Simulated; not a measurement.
**Se on Ta(110): change of the work function**

How does Se on the hollow site change the work function of Ta(110) as the layer fills?

Program: an electronic-structure code. Level of theory: plane-wave DFT, PBE, built-in PAW. Results are calculated unless marked as measured.

## (1) Set-up

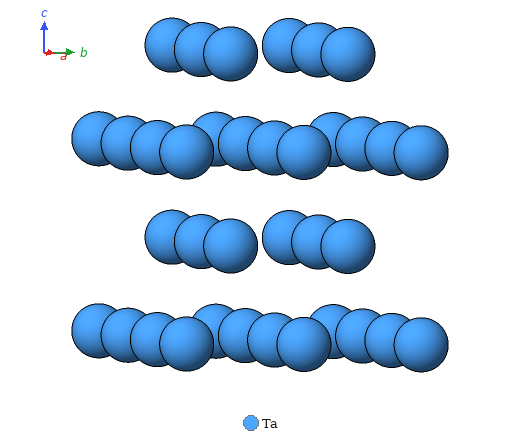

The cell as given, from the side, with the c axis up (tantalum blue). 3×2×1 cells are drawn. Some periodic images of atoms are drawn too.

The cell holds 4 atoms: 4 Ta. Cell: a = 2.867 Å, b = 2.867 Å, c = 25.022 Å, α = 90.0°, β = 90.0°, γ = 70.5°. Vacuum lies along c.

## (2) The clean slab

The bare slab comes first, as the zero from which every change is counted. The two lowest layers are held at bulk places and the upper ones relax. The dipole correction removes the false field that a one-sided slab makes across the periodic vacuum, so each face gets a flat vacuum level of its own.

Contents of input.yaml:

```yaml
crystal:
  lattice:
    - [2.3405234457, -1.655, 0.0]
    - [2.3405234457, 1.655, 0.0]
    - [0.0, 0.0, 25.0215703372]
  atoms:
    - { symbol: Ta, position: [0.0, 0.0, 0.3596896549] }
    - { symbol: Ta, position: [0.5, 0.5, 0.453229885] }
    - { symbol: Ta, position: [0.0, 0.0, 0.546770115] }
    - { symbol: Ta, position: [0.5, 0.5, 0.6403103451] }
kpoints:
  mp_grid: { grid: [12, 12, 1] }
hamiltonian:
  xc: pbe
scf:
  occupations: { method: fermi_dirac, width: 0.1 }
  convergence: { dr2_threshold: 1.0e-08 }
efield:
  axis: 3
  dipole_correction: true
  ramp_position: 0.97
  ramp_width: 0.06
relax:
  f_tol: 0.02
  max_steps: 60
  constraints: [{ sites: [0, 1] }]
output:
  write_potential: true
  write_density: true
  volumetric_format: npy
```

Launch:

```
dft run input.yaml --threads 4 --pin off --max-ram 6144MiB --backend cpu --events-out ev --progress --plain --runs-dir out
```

Numbers of over 12 decimals in the logs are rounded to 6 here.

What it wrote:

```text
Engine: dft, x86_64-unknown-linux-gnu
Pseudopotentials: kind: paw
Pseudopotential: Ta, paw, valence charge 13, recommended cutoff 420 eV (normal), Ta.paw
Functional definition: PBE
  parameter kappa = 0.804
  parameter beta = 0.066725
  exchange = pbe_x(kappa = kappa, mu = beta*pi^2/3)
  correlation = pbe_c(beta = beta)
Crystal: 4 atoms, lattice volume = 193.845 Å³
Basis set: ecut = 420 eV, 3793 PW (Γ), exchange–correlation on 40×40×360 points (8 copies of the dense FFT grid, shifted against one another)
Bands: 32, of which v1, the nominal top of the filled ones, is band 26 counted from 1 (25 counted from 0)
Symmetry: 4 space group operations
k-points: 43 of 144
Non-local potential: Ta, projectors of the file, l = 0: 3, l = 1: 2, l = 2: 2, l = 3: 1
PAW form: soft (Blöchl's): semilocal exchange-correlation on the pseudo side does not see the compensation charge
PAW one-centre angular grid: Ta, 590 points (default); XC on 64 Gauss nodes
Initial density: superposition of atomic densities (neutral atoms: chi_scale 0, normalization atom), corrected by the library's trained network
Initial wavefunctions: pseudopotential atomic-orbital guess
Functional: x = pbe(κ = 0.804, μ = 0.219515), c = pbe(β = 0.066725)
SCF iter   1: F=—  HF=-39726.805781 eV  |F-HF|=—  |Δ(HF+E_count)|=         —  Δρ=5.76e-3  dr2=1.31e0  ethr=1.77e-3  p=0.000 e·Å  D=1.48e-13 V/Å  ΔV_dip=-0.00 eV  dr2_dipole=3.97e-7  V_vac-E_F(+/−)=4.99/4.99 eV  ⟨swp⟩=7.2  Hψ=6700  notcnv=0
efield: sawtooth ramp at fractional position 0.9700 (set: `efield.ramp_position`, or a place that a band, a saddle search or an elastic batch's reference lends), width 0.0600; the density the first Hamiltonian is built on has a dipole p = 0.000 e·Å; the dipole correction subtracts the counter field D = 1.48e-13 V/Å, which shifts the + side's vacuum level by -0.00 eV against the − side's; the planar-averaged density in the ramp window peaks in size at 1.7e-5 e/Å³
preconditioner: auto → LDOS  [metal: Δε(μ)=0.027 eV  Ē_g=3.845 eV  σ=0.100 eV  W_gap=0.07  n_scr=16 (ndim 8)  ℏωp=11.9 eV  f_vac=0.544  D(μ)=5.69/eV (n_scr^D=18)  β→1.0]
SCF iter   2: F=—  HF=-39726.762829 eV  |F-HF|=—  |Δ(HF+E_count)|=   4.30e-2  Δρ=1.63e-3  dr2=8.36e-3  ethr=1.77e-3  p=0.000 e·Å  D=1.67e-5 V/Å  ΔV_dip=-0.00 eV  dr2_dipole=3.15e-7  V_vac-E_F(+/−)=4.81/4.81 eV  ⟨swp⟩=1.4  Hψ=1741  notcnv=0
SCF iter   3: F=—  HF=-39726.763829 eV  |F-HF|=—  |Δ(HF+E_count)|=   9.99e-4  Δρ=5.10e-4  dr2=2.77e-3  ethr=1.61e-5  p=0.000 e·Å  D=3.06e-6 V/Å  ΔV_dip=-0.00 eV  dr2_dipole=3.36e-9  V_vac-E_F(+/−)=4.83/4.83 eV  ⟨swp⟩=2.9  Hψ=2823  notcnv=0
SCF iter   4: F=—  HF=-39726.763794 eV  |F-HF|=—  |Δ(HF+E_count)|=   3.53e-5  Δρ=1.73e-4  dr2=1.10e-4  ethr=5.34e-6  p=0.000 e·Å  D=2.16e-6 V/Å  ΔV_dip=-0.00 eV  dr2_dipole=3.47e-12  V_vac-E_F(+/−)=4.82/4.82 eV  ⟨swp⟩=2.3  Hψ=2226  notcnv=0
SCF iter   5: F=—  HF=-39726.763803 eV  |F-HF|=—  |Δ(HF+E_count)|=   9.70e-6  Δρ=5.33e-5  dr2=4.45e-6  ethr=2.12e-7  p=0.000 e·Å  D=1.35e-6 V/Å  ΔV_dip=-0.00 eV  dr2_dipole=4.13e-11  V_vac-E_F(+/−)=4.81/4.81 eV  ⟨swp⟩=2.5  Hψ=2216  notcnv=0
SCF iter   6: F=—  HF=-39726.763676 eV  |F-HF|=—  |Δ(HF+E_count)|=   1.27e-4  Δρ=2.05e-5  dr2=1.62e-6  ethr=8.57e-9  p=0.000 e·Å  D=6.92e-7 V/Å  ΔV_dip=-0.00 eV  dr2_dipole=3.70e-13  V_vac-E_F(+/−)=4.81/4.81 eV  ⟨swp⟩=2.7  Hψ=2519  notcnv=0
SCF iter   7: F=—  HF=-39726.763677 eV  |F-HF|=—  |Δ(HF+E_count)|=   4.16e-7  Δρ=5.04e-6  dr2=4.42e-8  ethr=3.12e-9  p=0.000 e·Å  D=3.02e-7 V/Å  ΔV_dip=-0.00 eV  dr2_dipole=2.41e-12  V_vac-E_F(+/−)=4.81/4.81 eV  ⟨swp⟩=2.7  Hψ=2586  notcnv=0
SCF iter   8: F=-39726.763677 eV  HF=-39726.763677 eV  |F-HF|=1.95e-8  |Δ(HF+E_count)|=   7.50e-8  Δρ=1.58e-6  dr2=3.85e-9  ethr=1.92e-11  p=0.000 e·Å  D=1.31e-7 V/Å  ΔV_dip=-0.00 eV  dr2_dipole=1.16e-13  V_vac-E_F(+/−)=4.81/4.81 eV  ⟨swp⟩=10.9  Hψ=10426  notcnv=0
SCF 1 converged in 8 iterations: F = -39726.763677 eV  dr2 = 3.85e-9
  greatest PAW one-centre occupation: 0.999 electrons in one spin orbital (limit 2), on the Ta atom at site 0 (counted from 0), in its partial waves of l = 0
relax step   1: F+E_penalty+E_count = -39726.76367691 eV  Δ(F+E_penalty+E_count) = +0.000e0 eV  max|allowed force component| = 4.148e-1 eV/Å  Δτ_max = 0.0000 Å  (8 SCF iters, accepted)
Initial density: handed on by an earlier stage of this run
Initial wavefunctions: those handed on with the density
iter 1 solved again at ethr=2.39e-3 eV; its pass at ethr=3.10e-3 eV (dr2=1.24e0 eV) is discarded
SCF iter   1: F=—  HF=-39726.839724 eV  |F-HF|=—  |Δ(HF+E_count)|=         —  Δρ=9.90e-3  dr2=1.15e0  ethr=2.39e-3  p=0.000 e·Å  D=1.07e-6 V/Å  ΔV_dip=-0.00 eV  dr2_dipole=5.18e-3  V_vac-E_F(+/−)=4.85/4.85 eV  ⟨swp⟩=1.1  Hψ=5524  notcnv=0
efield: sawtooth ramp at fractional position 0.9700 (set: `efield.ramp_position`, or a place that a band, a saddle search or an elastic batch's reference lends), width 0.0600; the density the first Hamiltonian is built on has a dipole p = 0.000 e·Å; the dipole correction subtracts the counter field D = 1.07e-6 V/Å, which shifts the + side's vacuum level by -0.00 eV against the − side's; the planar-averaged density in the ramp window peaks in size at 9.3e-6 e/Å³
preconditioner: auto → LDOS  [metal: Δε(μ)=0.002 eV  Ē_g=3.957 eV  σ=0.100 eV  W_gap=0.00  n_scr=16 (ndim 8)  ℏωp=11.9 eV  f_vac=0.555  D(μ)=5.52/eV (n_scr^D=18)  β→1.0]
SCF iter   2: F=—  HF=-39726.769061 eV  |F-HF|=—  |Δ(HF+E_count)|=   7.07e-2  Δρ=5.59e-3  dr2=2.66e-1  ethr=2.21e-3  p=0.012 e·Å  D=1.12e-2 V/Å  ΔV_dip=-0.28 eV  dr2_dipole=6.71e-3  V_vac-E_F(+/−)=4.53/4.81 eV  ⟨swp⟩=3.0  Hψ=2184  notcnv=0
SCF iter   3: F=—  HF=-39726.745759 eV  |F-HF|=—  |Δ(HF+E_count)|=   2.33e-2  Δρ=1.82e-3  dr2=2.99e-2  ethr=5.11e-4  p=0.006 e·Å  D=5.53e-3 V/Å  ΔV_dip=-0.14 eV  dr2_dipole=1.11e-3  V_vac-E_F(+/−)=4.69/4.83 eV  ⟨swp⟩=3.1  Hψ=2953  notcnv=0
SCF iter   4: F=—  HF=-39726.742034 eV  |F-HF|=—  |Δ(HF+E_count)|=   3.73e-3  Δρ=4.37e-4  dr2=8.85e-4  ethr=5.74e-5  p=0.006 e·Å  D=5.97e-3 V/Å  ΔV_dip=-0.15 eV  dr2_dipole=2.49e-5  V_vac-E_F(+/−)=4.67/4.82 eV  ⟨swp⟩=2.3  Hψ=2120  notcnv=0
SCF iter   5: F=—  HF=-39726.742230 eV  |F-HF|=—  |Δ(HF+E_count)|=   1.97e-4  Δρ=1.47e-4  dr2=1.02e-4  ethr=1.70e-6  p=0.006 e·Å  D=5.82e-3 V/Å  ΔV_dip=-0.15 eV  dr2_dipole=1.04e-5  V_vac-E_F(+/−)=4.68/4.82 eV  ⟨swp⟩=2.2  Hψ=2055  notcnv=0
SCF iter   6: F=—  HF=-39726.742258 eV  |F-HF|=—  |Δ(HF+E_count)|=   2.78e-5  Δρ=4.67e-5  dr2=2.46e-5  ethr=1.96e-7  p=0.006 e·Å  D=5.53e-3 V/Å  ΔV_dip=-0.14 eV  dr2_dipole=6.37e-6  V_vac-E_F(+/−)=4.68/4.82 eV  ⟨swp⟩=2.4  Hψ=2093  notcnv=0
SCF iter   7: F=—  HF=-39726.742249 eV  |F-HF|=—  |Δ(HF+E_count)|=   9.06e-6  Δρ=1.67e-5  dr2=2.37e-6  ethr=4.73e-8  p=0.006 e·Å  D=5.42e-3 V/Å  ΔV_dip=-0.14 eV  dr2_dipole=1.75e-8  V_vac-E_F(+/−)=4.69/4.82 eV  ⟨swp⟩=2.3  Hψ=1815  notcnv=0
SCF iter   8: F=—  HF=-39726.742124 eV  |F-HF|=—  |Δ(HF+E_count)|=   1.25e-4  Δρ=4.56e-6  dr2=6.53e-8  ethr=4.55e-9  p=0.006 e·Å  D=5.34e-3 V/Å  ΔV_dip=-0.13 eV  dr2_dipole=2.51e-9  V_vac-E_F(+/−)=4.69/4.82 eV  ⟨swp⟩=2.0  Hψ=1829  notcnv=0
SCF iter   9: F=—  HF=-39726.742124 eV  |F-HF|=—  |Δ(HF+E_count)|=   6.06e-8  Δρ=1.58e-6  dr2=1.94e-8  ethr=1.92e-11  p=0.006 e·Å  D=5.32e-3 V/Å  ΔV_dip=-0.13 eV  dr2_dipole=5.13e-9  V_vac-E_F(+/−)=4.69/4.82 eV  ⟨swp⟩=11.3  Hψ=10969  notcnv=0
SCF iter  10: F=-39726.742124 eV  HF=-39726.742124 eV  |F-HF|=1.83e-9  |Δ(HF+E_count)|=   1.36e-8  Δρ=5.89e-7  dr2=1.35e-9  ethr=1.92e-11  p=0.006 e·Å  D=5.31e-3 V/Å  ΔV_dip=-0.13 eV  dr2_dipole=4.45e-10  V_vac-E_F(+/−)=4.69/4.82 eV  ⟨swp⟩=10.0  Hψ=9397  notcnv=0
SCF 2 converged in 10 iterations: F = -39726.742124 eV  dr2 = 1.35e-9
  greatest PAW one-centre occupation: 1.000 electrons in one spin orbital (limit 2), on the Ta atom at site 3 (counted from 0), in its partial waves of l = 0
relax step   2: F+E_penalty+E_count = -39726.74212440 eV  Δ(F+E_penalty+E_count) = +2.155e-2 eV  max|allowed force component| = 7.793e-1 eV/Å  Δτ_max = 0.1926 Å  (10 SCF iters, rejected (line search))
iter 1 solved again at ethr=8.38e-4 eV; its pass at ethr=3.10e-3 eV (dr2=4.36e-1 eV) is discarded
SCF iter   1: F=—  HF=-39726.815846 eV  |F-HF|=—  |Δ(HF+E_count)|=         —  Δρ=5.63e-3  dr2=4.24e-1  ethr=8.38e-4  p=0.006 e·Å  D=5.31e-3 V/Å  ΔV_dip=-0.13 eV  dr2_dipole=4.73e-3  V_vac-E_F(+/−)=4.67/4.80 eV  ⟨swp⟩=1.2  Hψ=4821  notcnv=0
efield: sawtooth ramp at fractional position 0.9700 (set: `efield.ramp_position`, or a place that a band, a saddle search or an elastic batch's reference lends), width 0.0600; the density the first Hamiltonian is built on has a dipole p = 0.006 e·Å; the dipole correction subtracts the counter field D = 5.31e-3 V/Å, which shifts the + side's vacuum level by -0.13 eV against the − side's; the planar-averaged density in the ramp window peaks in size at 5.6e-6 e/Å³
preconditioner: auto → LDOS  [metal: Δε(μ)=0.011 eV  Ē_g=3.847 eV  σ=0.100 eV  W_gap=0.03  n_scr=16 (ndim 8)  ℏωp=11.9 eV  f_vac=0.548  D(μ)=5.97/eV (n_scr^D=30)  β→1.0]
SCF iter   2: F=—  HF=-39726.790123 eV  |F-HF|=—  |Δ(HF+E_count)|=   2.57e-2  Δρ=3.00e-3  dr2=5.27e-2  ethr=8.15e-4  p=-0.002 e·Å  D=-1.66e-3 V/Å  ΔV_dip=0.04 eV  dr2_dipole=2.68e-3  V_vac-E_F(+/−)=4.86/4.82 eV  ⟨swp⟩=2.7  Hψ=2118  notcnv=0
SCF iter   3: F=—  HF=-39726.784844 eV  |F-HF|=—  |Δ(HF+E_count)|=   5.28e-3  Δρ=1.14e-3  dr2=1.41e-2  ethr=1.01e-4  p=0.002 e·Å  D=2.13e-3 V/Å  ΔV_dip=-0.05 eV  dr2_dipole=1.26e-3  V_vac-E_F(+/−)=4.77/4.82 eV  ⟨swp⟩=2.8  Hψ=2591  notcnv=0
SCF iter   4: F=—  HF=-39726.783327 eV  |F-HF|=—  |Δ(HF+E_count)|=   1.52e-3  Δρ=3.41e-4  dr2=1.45e-3  ethr=2.72e-5  p=0.002 e·Å  D=1.77e-3 V/Å  ΔV_dip=-0.04 eV  dr2_dipole=2.49e-4  V_vac-E_F(+/−)=4.77/4.82 eV  ⟨swp⟩=2.0  Hψ=1772  notcnv=0
SCF iter   5: F=—  HF=-39726.783267 eV  |F-HF|=—  |Δ(HF+E_count)|=   6.02e-5  Δρ=1.01e-4  dr2=7.32e-5  ethr=2.78e-6  p=0.002 e·Å  D=1.73e-3 V/Å  ΔV_dip=-0.04 eV  dr2_dipole=4.36e-6  V_vac-E_F(+/−)=4.77/4.82 eV  ⟨swp⟩=2.1  Hψ=1774  notcnv=0
SCF iter   6: F=—  HF=-39726.783246 eV  |F-HF|=—  |Δ(HF+E_count)|=   2.06e-5  Δρ=2.91e-5  dr2=2.16e-6  ethr=1.41e-7  p=0.002 e·Å  D=1.85e-3 V/Å  ΔV_dip=-0.05 eV  dr2_dipole=9.83e-8  V_vac-E_F(+/−)=4.77/4.82 eV  ⟨swp⟩=2.8  Hψ=2503  notcnv=0
SCF iter   7: F=—  HF=-39726.783127 eV  |F-HF|=—  |Δ(HF+E_count)|=   1.19e-4  Δρ=1.01e-5  dr2=3.49e-7  ethr=4.15e-9  p=0.002 e·Å  D=1.92e-3 V/Å  ΔV_dip=-0.05 eV  dr2_dipole=1.10e-8  V_vac-E_F(+/−)=4.77/4.82 eV  ⟨swp⟩=2.3  Hψ=2302  notcnv=0
SCF iter   8: F=—  HF=-39726.783127 eV  |F-HF|=—  |Δ(HF+E_count)|=   2.34e-7  Δρ=2.98e-6  dr2=4.09e-8  ethr=6.70e-10  p=0.002 e·Å  D=1.98e-3 V/Å  ΔV_dip=-0.05 eV  dr2_dipole=1.03e-10  V_vac-E_F(+/−)=4.77/4.82 eV  ⟨swp⟩=2.3  Hψ=2070  notcnv=0
SCF iter   9: F=-39726.783127 eV  HF=-39726.783127 eV  |F-HF|=3.33e-9  |Δ(HF+E_count)|=   3.84e-8  Δρ=1.03e-6  dr2=5.51e-9  ethr=1.92e-11  p=0.002 e·Å  D=1.99e-3 V/Å  ΔV_dip=-0.05 eV  dr2_dipole=6.08e-10  V_vac-E_F(+/−)=4.77/4.82 eV  ⟨swp⟩=10.8  Hψ=10451  notcnv=0
SCF 3 converged in 9 iterations: F = -39726.783127 eV  dr2 = 5.51e-9
relax step   3: F+E_penalty+E_count = -39726.78312741 eV  Δ(F+E_penalty+E_count) = -1.945e-2 eV  max|allowed force component| = 1.779e-2 eV/Å  Δτ_max = 0.0888 Å  (9 SCF iters, accepted)
NSCF: frozen V_eff on 43 k-points
the band table was solved once a step of the walk had ended and its energy, with any forces and stress, was formed, with the checks that follow a solve (7261 applications of the Hamiltonian). They found nothing against the state; the energy, forces and stress were not computed again (output.eigenvalues in the input reference)
WARN: The output density's exchange-correlation potential varies sharply where the density is thin. Do not read a vacuum level from v_tot or v_xc, or from such a field of the output density. On a cell that repeats whose density bears no net charge and no dipole along the vacuum's axis use v_es (v_loc + v_h of the components); under efield.dipole_correction with no amplitude use v_es + v_field, which holds any externa [...]
SCF converged after 9 iterations
Free energy (F): -39726.783127 eV
Harris-Foulkes:  -39726.783127 eV  (|F-HF|=3.33e-9)
Internal energy: -39726.594280 eV  (E = F + TS)
E sigma→0 (E₀):  -39726.688704 eV
Entropy (-TS):   -0.188848 eV (-47.212 meV/atom)
Fermi energy:    4.106388 eV
Dipole field:    D = 0.002028 V/Å  (p = 0.002172 e·Å, saw-weighted, corrected)
Work function:   Φ+ = 4.7668 eV   Φ− = 4.8176 eV
Levels:          The Fermi level and band energies are counted from a zero that moves with the ramp; work functions are not
--- Per-component energies (eV) ---
  E_band       = -1175.816872
  E_kinetic    = 1457.922002
  E_local      = -55624.544053  (includes V_loc(G=0)·N_el)
  E_nonlocal   = 59.651063
  E_hartree    = 27096.645873
  E_xc         = -870.143283
  E_vxc        = -811.251715  (∫ρ·V_xc dr)
  E_paw        = -33585.914433  (= ΣΔE_a)
  E_vpaw       = -450.895849  (= ΣTr[D̂ρ^β])
  E_aug_tail   = 0.000571  (compensation charges beyond the density's cutoff)
  E_efield     = 0.000002  (sawtooth field / dipole correction)
  E_vefield    = 0.002281  (∫n·V_field dr)
  E_ewald      = 21739.787978
  E_smearing   = -0.188848  (= −TS)
  E_closure    = 0.000000  (closes the sum)
  Σ components = -39726.783127   (vs F -39726.783127, Δ=0.00e0)
--- Forces (eV/Å), atoms counted from 1 ---
  atom   1  Ta     0.00000000     0.00000000     0.43128874
  atom   2  Ta     0.00000000     0.00000000    -0.43322346
  atom   3  Ta     0.00000000     0.00000000    -0.01585237
  atom   4  Ta     0.00000000     0.00000000     0.01778524
  max |Σ_I F_I| component: 1.84e-6 eV/Å
--- Band table (eV; the first three rows and the last of 43) ---
  k-point 0: bands = [... 22 lower, 3.5859, 3.8018, 3.9092, 4.4738, 4.5203, 4.6621, 5.1191, 5.3470, ... 2 higher]
  k-point 1: bands = [... 22 lower, 3.5025, 3.7840, 3.9078, 4.2606, 4.4534, 4.7338, 5.0508, 5.2065, ... 2 higher]
  k-point 2: bands = [... 22 lower, 3.3305, 3.6231, 3.8165, 3.9022, 4.1304, 4.4107, 5.2264, 5.4658, ... 2 higher]
  k-point 42: bands = [... 22 lower, 2.9030, 3.3565, 4.2352, 5.6752, 5.9858, 6.4812, 6.5254, 6.5718, ... 2 higher]
--- Relaxed structure (3 steps of the walk, 2 accepted, 0 SCFs on fresh bases) ---
  F+E_penalty+E_count = -39726.78312741 eV   max|allowed force component| = 1.779e-2 eV/Å
  atoms:
    - { symbol: Ta, position: [0.0, 0.0, 0.3596896549] }
    - { symbol: Ta, position: [0.5, 0.5, 0.453230] }
    - { symbol: Ta, position: [0.0, 0.0, 0.546866] }
    - { symbol: Ta, position: [0.5, 0.5, 0.636762] }
```

Wall time 15 s (4 threads of Intel Xeon Platinum 8488C (Sapphire Rapids), shared host); peak memory 0.6 GiB; 54 s of CPU time.

The steps of the relaxation:

| step | energy less that of the first step (eV) | largest force component (eV/Å) |
| --- | --- | --- |
| 1 | 0.0000 | 0.4148 |
| 2 | 0.0216 | 0.7793 |
| 3 | -0.0194 | 0.0178 |

Relaxation step 2 was tried and not accepted.

The run keeps the 4 symmetry operations that it works with, so distortions that break them were not tested.

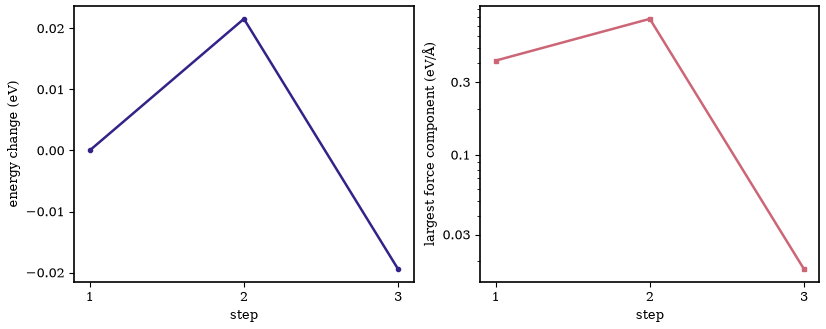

Energy and largest force along the relaxation.

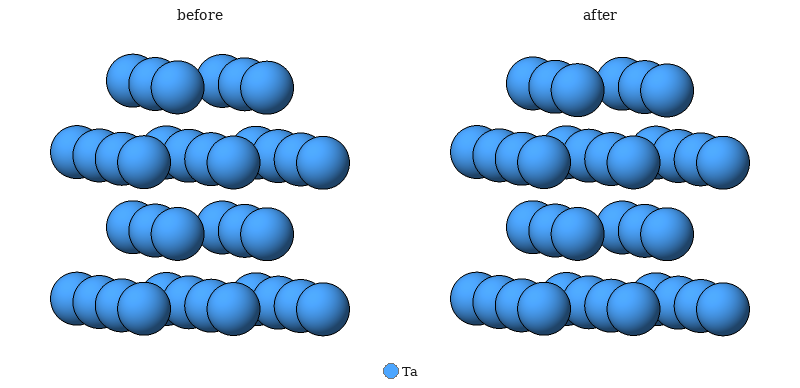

Before and after, at one scale.

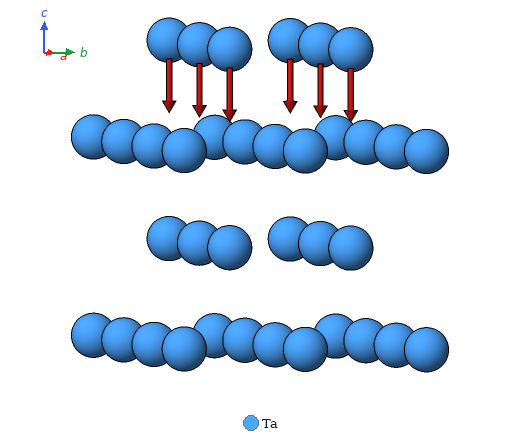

Displacements in the relaxation, exaggerated; the longest in the cell stands for 0.09 Å. 3×2×1 cells are drawn. Some periodic images of atoms are drawn too.

The atoms that moved most (Å):

| atom | dx | dy | dz | length |
| --- | --- | --- | --- | --- |
| Ta4 | 0.000 | 0.000 | -0.089 | 0.089 |

Final coordinates:

```cif
data_structure
_symmetry_space_group_name_H-M 'P 1'
_symmetry_Int_Tables_number 1
_cell_length_a 2.8665
_cell_length_b 2.8665
_cell_length_c 25.0216
_cell_angle_alpha 90.000
_cell_angle_beta 90.000
_cell_angle_gamma 70.529
_cell_volume 193.85
loop_
_atom_site_label
_atom_site_type_symbol
_atom_site_fract_x
_atom_site_fract_y
_atom_site_fract_z
_atom_site_occupancy
Ta1 Ta 0.00000 0.00000 0.35969 1
Ta2 Ta 0.50000 0.50000 0.45323 1
Ta3 Ta 0.00000 0.00000 0.54687 1
Ta4 Ta 0.50000 0.50000 0.63676 1
```

Numbers from this step:

- energy at zero smearing: -39726.6887 eV
- work function, upper face: 4.767 eV
- work function, lower face: 4.818 eV
- dipole along the normal: 0.002172 e·Å
- step between the vacuum levels: -0.05074 eV

Running mean over 2.341 Å of the planar mean; the ramp of the sawtooth is left out. The electron's electrostatic potential energy less the Fermi level by z:

| z (Å) | electron's electrostatic potential energy less the Fermi level (eV) |
| --- | --- |
| 4 | 4.82 |
| 5 | 4.80 |
| 6 | 4.62 |
| 7 | 2.96 |
| 8 | -5.19 |
| 9 | -10.1 |
| 10 | -10.0 |
| 11 | -9.98 |
| 12 | -9.96 |
| 13 | -9.96 |
| 14 | -10.3 |
| 15 | -10.9 |
| 16 | -10.1 |
| 17 | -4.55 |
| 18 | 3.18 |
| 19 | 4.60 |
| 20 | 4.75 |
| 21 | 4.77 |

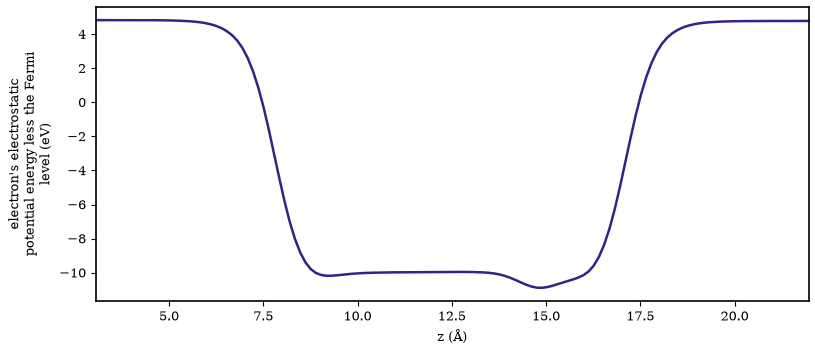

Electron's electrostatic potential energy less the Fermi level, plotted against z.

The relaxation took 3 steps and lowered the energy by 0.019 eV; the largest force on the free atoms ends at 0.018 eV/Å.

The work function of the upper face is 4.77 eV.

(Continued in part 2 of 3.)

[Logs are printed without paths, hosts, clocks, repeated set-up lines and the standing remarks that a program may print on its own settings, such as how far it seeks lower states.]

[Hosts, paths, dates, database ids (printed as entryN), source tags and the programs' standing remarks are cut or masked in the printed files.]

[Maps of the electrostatic potential energy from the program leave out the sawtooth potential of an applied field or a dipole correction, so their vacuum need not be flat; planar profiles and work functions include it.]
